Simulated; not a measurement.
## Single-point calculation, with input and output: NdTe

System: NdTe (2 atoms in the cell).
Method: DFT PBEsol+U, scalar-relativistic, plane waves, PAW, Ueff = 6 eV on Nd f, no spin polarisation.

It belongs to a series of runs on one base structure; here: no spin polarisation. Figures and captions count atoms from 1; the log counts them from 0 in places.

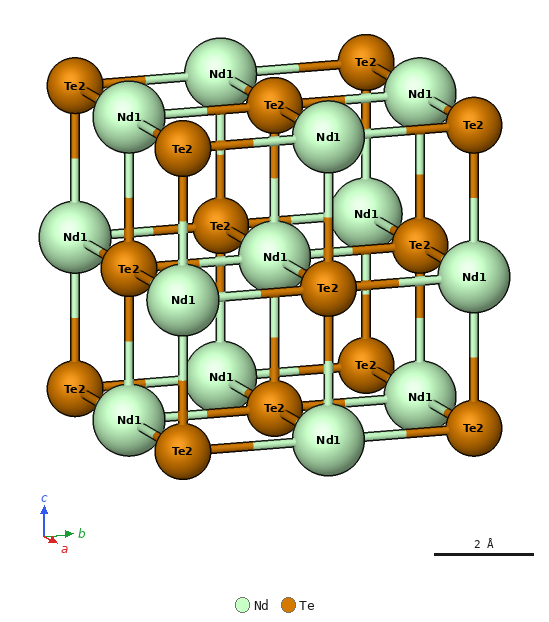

The structure as given in the input (ball-and-stick view of the cell 4 times as large as that of the calculation, set on its symmetry axes, seen slightly off an axis; atoms are numbered from 1 in the order of the input). An atom can appear more than once, as a periodic image. Near neighbours in the periodic cell (some may lie outside the picture): Nd has 6 Te at 3.14 Å; Te has 6 Nd at 3.14 Å.

**Input file**
```yaml
crystal:
  lattice:
    - [0.0, 3.1409989114, 3.1409989114]
    - [3.1409989114, 0.0, 3.1409989114]
    - [3.1409989114, 3.1409989114, 0.0]
  atoms:
    - { symbol: Nd, position: [0.5, 0.5, 0.5] }
    - { symbol: Te, position: [0.0, 0.0, 0.0] }
basis:
  ecutwfc: 420
  ecutrho_ratio: 4
kpoints:
  mp_grid: { grid: [8, 8, 8] }
hamiltonian:
  xc: pbesol
  hubbard: { sites: [{ species: Nd, l: f, u_eff: 6.0 }] }
scf:
  occupations: { method: gaussian, width: 0.05 }
output:
  forces: true
  stress: true
  eigenvalues: true
  populations: true
  hubbard: { sites: [{ species: Nd, l: f }] }
```

Launch command:
```bash
dft run input.yaml --threads 4 --pin off --max-ram 9216MiB --backend cpu --events-out ev --progress --plain --runs-dir out
```

**What the program printed**
```
Nd: projections on atomic orbitals take those of the free atom [Kr 4d10] 4f4 5s2 5p6 5d0 6s2, of charge +0.00 (hamiltonian.pseudopotentials.projection_atoms); the dataset's partial waves leave at most 1.1e-3 of an orbital's norm unspanned inside its sphere
Te: projections on atomic orbitals take those of the free atom [Kr] 4d10 5s2 5p4, of charge +0.00 (hamiltonian.pseudopotentials.projection_atoms); the dataset's partial waves leave at most 7.8e-6 of an orbital's norm unspanned inside its sphere
band count auto-derived: 24, from the close of a first SCF at 19 (N_el = 30.0; filled up to band 15; 19 by the electrons, moments and atoms)
Engine: dft, aarch64-unknown-linux-gnu
Pseudopotentials: kind: paw
Pseudopotential: Nd, paw, valence charge 14, recommended cutoff 420 eV (normal), Nd.paw
Pseudopotential: Te, paw, valence charge 16, recommended cutoff 420 eV (normal), Te.paw
Functional definition: PBEsol
  exchange = pbesol_x
  correlation = pbesol_c
Crystal: 2 atoms, lattice volume = 61.977 Å³
Basis set: ecut = 420 eV, 1243 PW (Γ), exchange–correlation on 60×60×60 points (8 copies of the dense FFT grid, shifted against one another)
Bands: 19, of which v1, the nominal top of the filled ones, is band 15 counted from 1 (14 counted from 0)
Symmetry: 48 space group operations
Space group: Fm-3m (ITA 225), of the structure as read, at distance tolerance 4.0e-5 Å
k-points: 29 of 512
Non-local potential: Nd, projectors of the file, l = 0: 3, l = 1: 2, l = 2: 2, l = 3: 3
Non-local potential: Te, projectors of the file, l = 0: 2, l = 1: 2, l = 2: 2, l = 3: 2
PAW form: soft (Blöchl's): semilocal exchange-correlation on the pseudo side does not see the compensation charge
PAW frozen core: Nd, regenerated for the run's functional, and the local potential with it (the file was generated under x = pbe(κ = 0.804, μ = 0.2195149727645171), c = pbe(β = 0.06672455060314922))
PAW frozen core: Te, regenerated for the run's functional, and the local potential with it (the file was generated under x = pbe(κ = 0.804, μ = 0.2195149727645171), c = pbe(β = 0.06672455060314922))
PAW one-centre angular grid: Nd, 590 points (default); XC on 64 Gauss nodes
PAW one-centre angular grid: Te, 590 points (default); XC on 64 Gauss nodes
Initial density: superposition of atomic densities (chi_scale 0.1, normalization cell, long waves kept (reshape's long-wave potential 0.00 eV rms))
Initial wavefunctions: pseudopotential atomic-orbital guess
Functional: x = pbesol(κ = 0.804, μ = 0.12345679012345678), c = pbesol(β = 0.046)
SCF iter   1: F=—  HF=-14131.874256 eV  |F-HF|=—  |Δ(HF+E_count)|=         —  Δρ=9.88e-2  dr2=9.70e0  ethr=3.10e-3  ⟨swp⟩=5.9  Hψ=2307  notcnv=0
preconditioner: auto → Kerker (q_TF=auto, 2.418 Å⁻¹)  [metal: Δε(μ)=0.006 eV  Ē_g=8.733 eV  σ=0.050 eV  W_gap=0.06  n_scr=14 (ndim 8)  ℏωp=20.0 eV  f_vac=0.000  D(μ)=79.80/eV (n_scr^D=3718)]
SCF iter   2: F=—  HF=-14134.323573 eV  |F-HF|=—  |Δ(HF+E_count)|=    2.45e0  Δρ=2.86e-1  dr2=4.61e1  ethr=3.10e-3  ⟨swp⟩=3.3  Hψ=1549  notcnv=0  recentre
SCF iter   3: F=—  HF=-14131.007007 eV  |F-HF|=—  |Δ(HF+E_count)|=    3.32e0  Δρ=4.84e-2  dr2=2.05e0  ethr=3.10e-3  ⟨swp⟩=4.5  Hψ=1720  notcnv=0
SCF iter   4: F=—  HF=-14131.410466 eV  |F-HF|=—  |Δ(HF+E_count)|=   4.03e-1  Δρ=5.90e-2  dr2=2.54e0  ethr=3.10e-3  ⟨swp⟩=2.2  Hψ=857  notcnv=0
SCF iter   5: F=—  HF=-14132.234280 eV  |F-HF|=—  |Δ(HF+E_count)|=   8.24e-1  Δρ=4.91e-2  dr2=1.89e0  ethr=3.10e-3  ⟨swp⟩=3.7  Hψ=1331  notcnv=0
SCF iter   6: F=—  HF=-14133.136861 eV  |F-HF|=—  |Δ(HF+E_count)|=   9.03e-1  Δρ=3.33e-2  dr2=1.13e0  ethr=3.10e-3  ⟨swp⟩=4.1  Hψ=1499  notcnv=0  defer=1
SCF iter   7: F=—  HF=-14133.113693 eV  |F-HF|=—  |Δ(HF+E_count)|=   2.32e-2  Δρ=3.75e-2  dr2=1.13e0  ethr=3.10e-3  ⟨swp⟩=3.7  Hψ=1362  notcnv=0  defer=1
SCF iter   8: F=—  HF=-14131.093827 eV  |F-HF|=—  |Δ(HF+E_count)|=    2.02e0  Δρ=8.51e-2  dr2=4.27e0  ethr=3.10e-3  ⟨swp⟩=4.8  Hψ=1975  notcnv=1  defer=1  recentre
SCF iter   9: F=—  HF=-14132.354285 eV  |F-HF|=—  |Δ(HF+E_count)|=    1.26e0  Δρ=5.01e-2  dr2=1.26e0  ethr=3.10e-3  ⟨swp⟩=3.3  Hψ=1418  notcnv=0  defer=1
SCF iter  10: F=—  HF=-14130.995850 eV  |F-HF|=—  |Δ(HF+E_count)|=    1.36e0  Δρ=3.60e-2  dr2=6.04e-1  ethr=3.10e-3  ⟨swp⟩=3.2  Hψ=1307  notcnv=0  defer=1
SCF iter  11: F=—  HF=-14131.051675 eV  |F-HF|=—  |Δ(HF+E_count)|=   5.58e-2  Δρ=2.98e-2  dr2=2.69e-1  ethr=2.01e-3  ⟨swp⟩=2.7  Hψ=1046  notcnv=0  defer=2
SCF iter  12: F=—  HF=-14130.916942 eV  |F-HF|=—  |Δ(HF+E_count)|=   1.35e-1  Δρ=2.02e-2  dr2=1.08e-1  ethr=8.97e-4  ⟨swp⟩=2.2  Hψ=796  notcnv=0
SCF iter  13: F=—  HF=-14131.061966 eV  |F-HF|=—  |Δ(HF+E_count)|=   1.45e-1  Δρ=2.36e-2  dr2=5.37e-2  ethr=3.60e-4  ⟨swp⟩=2.1  Hψ=691  notcnv=0
SCF iter  14: F=—  HF=-14131.322871 eV  |F-HF|=—  |Δ(HF+E_count)|=   2.61e-1  Δρ=2.35e-2  dr2=5.48e-2  ethr=1.79e-4  ⟨swp⟩=2.6  Hψ=777  notcnv=0
SCF iter  15: F=—  HF=-14131.516988 eV  |F-HF|=—  |Δ(HF+E_count)|=   1.94e-1  Δρ=2.28e-2  dr2=5.78e-2  ethr=1.79e-4  ⟨swp⟩=2.9  Hψ=724  notcnv=0
SCF iter  16: F=—  HF=-14131.565438 eV  |F-HF|=—  |Δ(HF+E_count)|=   4.84e-2  Δρ=2.24e-2  dr2=4.82e-2  ethr=1.79e-4  ⟨swp⟩=1.6  Hψ=604  notcnv=0
SCF iter  17: F=—  HF=-14131.481000 eV  |F-HF|=—  |Δ(HF+E_count)|=   8.44e-2  Δρ=2.33e-2  dr2=5.52e-2  ethr=1.61e-4  ⟨swp⟩=2.9  Hψ=728  notcnv=0
SCF iter  18: F=—  HF=-14131.632469 eV  |F-HF|=—  |Δ(HF+E_count)|=   1.51e-1  Δρ=2.26e-2  dr2=4.76e-2  ethr=1.61e-4  ⟨swp⟩=2.9  Hψ=729  notcnv=0
SCF iter  19: F=—  HF=-14131.754222 eV  |F-HF|=—  |Δ(HF+E_count)|=   1.22e-1  Δρ=2.18e-2  dr2=5.27e-2  ethr=1.59e-4  ⟨swp⟩=2.7  Hψ=722  notcnv=0
SCF iter  20: F=—  HF=-14131.908254 eV  |F-HF|=—  |Δ(HF+E_count)|=   1.54e-1  Δρ=2.18e-2  dr2=6.17e-2  ethr=1.59e-4  ⟨swp⟩=2.8  Hψ=808  notcnv=0
SCF iter  21: F=—  HF=-14132.101116 eV  |F-HF|=—  |Δ(HF+E_count)|=   1.93e-1  Δρ=2.83e-2  dr2=2.99e-1  ethr=1.59e-4  ⟨swp⟩=3.4  Hψ=1185  notcnv=0
SCF iter  22: F=—  HF=-14132.332737 eV  |F-HF|=—  |Δ(HF+E_count)|=   2.32e-1  Δρ=1.67e-2  dr2=3.35e-2  ethr=1.59e-4  ⟨swp⟩=4.3  Hψ=1436  notcnv=0
SCF iter  23: F=—  HF=-14132.889990 eV  |F-HF|=—  |Δ(HF+E_count)|=   5.57e-1  Δρ=1.40e-2  dr2=5.24e-2  ethr=1.12e-4  ⟨swp⟩=4.9  Hψ=1573  notcnv=0  defer=1
SCF iter  24: F=—  HF=-14133.251975 eV  |F-HF|=—  |Δ(HF+E_count)|=   3.62e-1  Δρ=5.11e-3  dr2=1.36e-2  ethr=1.12e-4  ⟨swp⟩=6.0  Hψ=1984  notcnv=0  defer=2
SCF iter  25: F=—  HF=-14133.251923 eV  |F-HF|=—  |Δ(HF+E_count)|=   5.28e-5  Δρ=4.55e-4  dr2=2.02e-4  ethr=4.53e-5  ⟨swp⟩=3.1  Hψ=796  notcnv=0  defer=2
SCF iter  26: F=—  HF=-14133.252050 eV  |F-HF|=—  |Δ(HF+E_count)|=   1.27e-4  Δρ=1.27e-3  dr2=9.72e-4  ethr=6.72e-7  ⟨swp⟩=2.4  Hψ=1088  notcnv=0  defer=2
SCF iter  27: F=—  HF=-14133.251950 eV  |F-HF|=—  |Δ(HF+E_count)|=   1.00e-4  Δρ=1.18e-4  dr2=7.66e-6  ethr=6.72e-7  ⟨swp⟩=2.3  Hψ=741  notcnv=0  defer=2
SCF iter  28: F=—  HF=-14133.251953 eV  |F-HF|=—  |Δ(HF+E_count)|=   3.07e-6  Δρ=4.68e-5  dr2=1.72e-6  ethr=2.55e-8  ⟨swp⟩=2.3  Hψ=813  notcnv=0
SCF iter  29: F=—  HF=-14133.251953 eV  |F-HF|=—  |Δ(HF+E_count)|=   1.31e-7  Δρ=2.00e-5  dr2=2.74e-7  ethr=5.72e-9  ⟨swp⟩=1.1  Hψ=558  notcnv=0
SCF iter  30: F=-14133.251953 eV  HF=-14133.251953 eV  |F-HF|=1.15e-8  |Δ(HF+E_count)|=   2.74e-8  Δρ=4.52e-6  dr2=1.20e-8  ethr=3.33e-10  ⟨swp⟩=6.1  Hψ=2766  notcnv=0
SCF 1, on 19 bands, converged in 30 iterations: F = -14133.251953 eV; the run's SCF on all bands comes behind
  greatest PAW one-centre occupation: 0.998 electrons in one spin orbital (limit 2), on the Te atom at site 1 (counted from 0), in its partial waves of l = 2
The result of the SCF on 19 bands, without a stress, told ahead of the SCF on all bands, whose result is the run's:
SCF converged after 30 iterations
Free energy (F): -14133.251953 eV
Harris-Foulkes:  -14133.251953 eV  (|F-HF|=1.15e-8)
Internal energy: -14133.222484 eV  (E = F + TS)
E sigma→0 (E₀):  -14133.237218 eV
Entropy (-TS):   -0.029469 eV (-14.735 meV/atom)
Fermi energy:    12.055412 eV
--- Per-component energies (eV) ---
  E_band       = -239.413540
  E_kinetic    = 541.578417
  E_local      = -1929.673020  (includes V_loc(G=0)·N_el)
  E_nonlocal   = -254.099527
  E_hartree    = 1079.812988
  E_xc         = -346.306660
  E_vxc        = -346.214127  (∫ρ·V_xc dr)
  E_hubbard    = 4.418997  (on-site DFT+U / exact-exchange correction)
  E_vhub       = -1.855775  (the Hubbard potential's part of the band-sum identity)
  E_paw        = -10295.030771  (= ΣΔE_a)
  E_vpaw       = -408.772199  (= ΣTr[D̂ρ^β])
  E_aug_tail   = -0.000188  (compensation charges beyond the density's cutoff)
  E_ewald      = -2934.665716
  E_core_change = 0.742997  (= ΣΔE_core)
  E_smearing   = -0.029469  (= −TS)
  E_closure    = 0.000000  (closes the sum)
  Σ components = -14133.251953   (vs F -14133.251953, Δ=0.00e0)
--- Forces (eV/Å), atoms counted from 1 ---
  atom   1  Nd     0.00000000    -0.00000000    -0.00000000
  atom   2  Te    -0.00000000     0.00000000    -0.00000000
  max |Σ_I F_I| component: 5.48e-29 eV/Å
--- Band table (eV; the first three rows and the last of 29) ---
  k-point 0: bands = ["-25.0884", "-25.0491", "-25.0491", "-25.0278", "-25.0278", "-25.0278", "-6.4085", "-6.4085", "-6.4085", "-0.1976", "9.9837", "9.9837", "9.9837", "12.5376", "12.5376", "12.5376", "12.7427", "12.7427", "12.7427"]
  k-point 1: bands = ["-25.0862", "-25.0492", "-25.0492", "-25.0277", "-25.0277", "-25.0277", "-6.4663", "-6.4097", "-6.4097", "-0.0428", "9.3365", "9.6940", "9.6940", "12.1434", "12.3036", "12.3036", "12.8487", "12.8487", "13.0445"]
  k-point 2: bands = ["-25.0811", "-25.0493", "-25.0493", "-25.0276", "-25.0273", "-25.0273", "-6.5989", "-6.4126", "-6.4126", "0.3453", "8.1579", "9.1401", "9.1401", "11.9542", "12.1187", "12.1187", "13.3502", "13.4307", "13.4307"]
  k-point 28: bands = ["-25.1697", "-25.0491", "-25.0272", "-25.0272", "-25.0263", "-24.9455", "-6.5748", "-6.5748", "-6.5298", "0.5796", "8.3492", "8.6572", "8.6572", "11.9212", "11.9212", "12.0582", "13.6951", "13.6951", "14.9149"]
Bands: 24, of which v1, the nominal top of the filled ones, is band 15 counted from 1 (14 counted from 0)
Initial density: handed on by an earlier stage of this run
iter 1 solved again at ethr=4.10e-7 eV; its pass at ethr=3.10e-3 eV (dr2=1.23e-4 eV) is discarded
SCF iter   1: F=—  HF=-14133.251951 eV  |F-HF|=—  |Δ(HF+E_count)|=         —  Δρ=5.26e-6  dr2=1.81e-8  ethr=4.10e-7  ⟨swp⟩=3.0  Hψ=4866  notcnv=0
eigensolver tolerance schedule: the retry pair's looser diagonalisation over-reported the residual by 6789.85 of it (diagonalisation noise at 8.92 of the residual, at the tolerance the schedule requests for it); recorded, not acted on — ethr = c·dr2/N_el stays at c = 1.0e-1
preconditioner: auto → Kerker (q_TF=auto, 2.418 Å⁻¹)  [metal: Δε(μ)=0.004 eV  Ē_g=11.089 eV  σ=0.050 eV  W_gap=0.04  n_scr=14 (ndim 8)  ℏωp=20.0 eV  f_vac=0.000  D(μ)=23.58/eV (n_scr^D=608)]
SCF iter   2: F=—  HF=-14133.251953 eV  |F-HF|=—  |Δ(HF+E_count)|=   1.85e-6  Δρ=8.48e-6  dr2=4.78e-8  ethr=6.04e-11  ⟨swp⟩=8.3  Hψ=3821  notcnv=0
SCF iter   3: F=-14133.251953 eV  HF=-14133.251953 eV  |F-HF|=7.51e-10  |Δ(HF+E_count)|=   5.48e-9  Δρ=1.43e-6  dr2=8.34e-10  ethr=6.04e-11  ⟨swp⟩=2.6  Hψ=2007  notcnv=0
SCF 2 converged in 3 iterations: F = -14133.251953 eV  dr2 = 8.34e-10
```

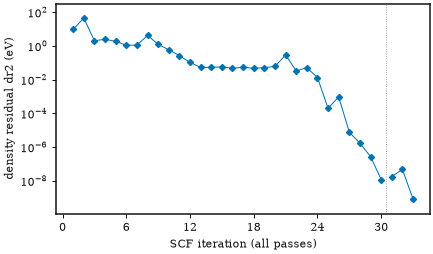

Convergence of the self-consistent field: density residual dr2 against the SCF iteration. The dotted line parts a first SCF on fewer bands from the closing SCF on all bands, which starts from the first one's density. The passes take 30 and 3 iterations.

```
SCF converged after 33 iterations (30 of them on 19 bands)
Free energy (F): -14133.251953 eV
Harris-Foulkes:  -14133.251953 eV  (|F-HF|=7.51e-10)
Internal energy: -14133.222484 eV  (E = F + TS)
E sigma→0 (E₀):  -14133.237218 eV
Entropy (-TS):   -0.029469 eV (-14.735 meV/atom)
Fermi energy:    12.055462 eV
--- Per-component energies (eV) ---
  E_band       = -239.413767
  E_kinetic    = 541.578314
  E_local      = -1929.670100  (includes V_loc(G=0)·N_el)
  E_nonlocal   = -254.101146
  E_hartree    = 1079.811184
  E_xc         = -346.306829
  E_vxc        = -346.214351  (∫ρ·V_xc dr)
  E_hubbard    = 4.419012  (on-site DFT+U / exact-exchange correction)
  E_vhub       = -1.855777  (the Hubbard potential's part of the band-sum identity)
  E_paw        = -10295.030012  (= ΣΔE_a)
  E_vpaw       = -408.771618  (= ΣTr[D̂ρ^β])
  E_aug_tail   = -0.000188  (compensation charges beyond the density's cutoff)
  E_ewald      = -2934.665716
  E_core_change = 0.742997  (= ΣΔE_core)
  E_smearing   = -0.029469  (= −TS)
  E_closure    = -0.000000  (closes the sum)
  Σ components = -14133.251953   (vs F -14133.251953, Δ=0.00e0)
--- Forces (eV/Å), atoms counted from 1 ---
  atom   1  Nd     0.00000000    -0.00000000    -0.00000000
  atom   2  Te    -0.00000000    -0.00000000    -0.00000000
  max |Σ_I F_I| component: 6.06e-29 eV/Å
--- Stress (GPa, compression-positive) ---
       -1.058728       0.000000       0.000000
       -0.000000      -1.058728       0.000000
       -0.000000       0.000000      -1.058728
  P = ⅓ Tr σ = -1.0587 GPa (-10.587 kbar)
--- Band table (eV; the first three rows and the last of 29) ---
  k-point 0: bands = ["-25.0883", "-25.0492", "-25.0492", "-25.0279", "-25.0279", "-25.0279", "-6.4084", "-6.4084", "-6.4084", "-0.1976", "9.9837", "9.9837", "9.9837", "12.5376", "12.5376", "12.5376", "12.7427", "12.7427", "12.7427", "13.3460", "13.3460", "14.0704", "14.7646", "15.3867"]
  k-point 1: bands = ["-25.0862", "-25.0492", "-25.0492", "-25.0278", "-25.0277", "-25.0277", "-6.4663", "-6.4097", "-6.4097", "-0.0428", "9.3365", "9.6940", "9.6940", "12.1434", "12.3037", "12.3037", "12.8487", "12.8487", "13.0445", "14.2521", "14.2521", "14.8011", "14.9751", "15.3825"]
  k-point 2: bands = ["-25.0810", "-25.0494", "-25.0494", "-25.0277", "-25.0274", "-25.0274", "-6.5989", "-6.4126", "-6.4126", "0.3453", "8.1579", "9.1401", "9.1401", "11.9543", "12.1187", "12.1187", "13.3502", "13.4307", "13.4307", "14.8709", "15.3515", "15.3515", "15.3904", "15.8210"]
  k-point 28: bands = ["-25.1697", "-25.0491", "-25.0273", "-25.0273", "-25.0264", "-24.9455", "-6.5748", "-6.5748", "-6.5298", "0.5796", "8.3492", "8.6572", "8.6572", "11.9213", "11.9213", "12.0583", "13.6951", "13.6951", "14.9149", "14.9359", "15.3700", "15.3700", "15.3795", "15.8194"]
Occupation matrices written to [file]
--- Löwdin populations: 2 sites ---
  site symbol       q [e]
     0     Nd     14.2476
     1     Te     15.7098
  spilling = 0.001422 (of n_electrons = 30.000000)
--- Occupation matrices: 1 shell (run DFT+U table (all-electron-ortho-atomic); ε = 2.00e-4) ---
  Nd0 f_4F: site group Oh (m-3m)
  Nd0 f_4F -      Tr n = 1.7823  λ = 0.002 0.003 0.003 0.003 0.590 0.590 0.590  [xyz 1.00 (A2u 1.00) A2u(1.00) | 3× z(x2-y2) 0.33 (T2u 1.00) T2u(1.00) | 3× z3 0.33 (T1u 1.00) T1u(1.00)]
  Tr n, λ and their labels are of the run-group-symmetrised matrices; stabiliser: 96 of 96 elements of G0×{1,Θ} (closed), max defect 2.5e-15 at τ = 4.2e-5
```

**File populations.tsv**
```
# site	symbol	l	j	q
# orbitals = lowdin
# n_electrons = 30.000000
# spilling = 0.001422
# projection_atom_Nd: [Kr 4d10] 4f4 5s2 5p6 5d0 6s2
# projection_atom_Te: [Kr] 4d10 5s2 5p4
0	Nd	0_5S	-	1.954692
0	Nd	0_6S	-	0.426024
0	Nd	1_5P	-	5.984804
0	Nd	2_5D	-	2.290988
0	Nd	3_4F	-	3.591061
1	Te	0_5S	-	1.538626
1	Te	1_5P	-	4.176419
1	Te	2_4D	-	9.994715
```

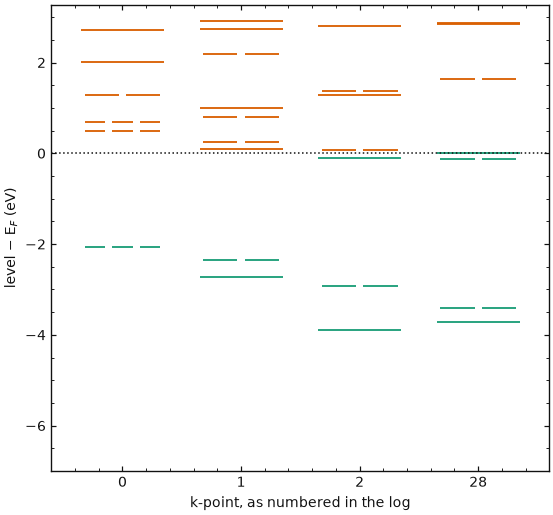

Kohn–Sham levels near the Fermi level (dotted) at the few k-points that the log prints; levels within 0.02 eV of each other stand side by side. The system is metallic on the full mesh.

**Key numbers**

| quantity | value |
| --- | --- |
| outcome | converged |
| space group (tolerance 0.01 Å) | Fm-3m (225) |
| electrons treated | 30 |
| free energy | −14133.2520 eV |
| Fermi energy | 12.055 eV |
| gap on the k-point mesh | none (metallic) |
| pressure | −1.06 GPa |
| largest force (length of the vector) | under 0.001 eV/Å |
| hardware | 4 threads of Arm Neoverse V1, 24 GiB of memory available, shared host |
| wall time | 3.6 s (CPU time 13 s) |
| peak memory | 0.43 GiB |

**Notes**

The f shell of Nd is treated without spin polarisation or localised f states, so volume, moduli and energies can differ much from those of the real material. DFT+U on an f shell has many self-consistent states, and spin–orbit coupling is left out here.
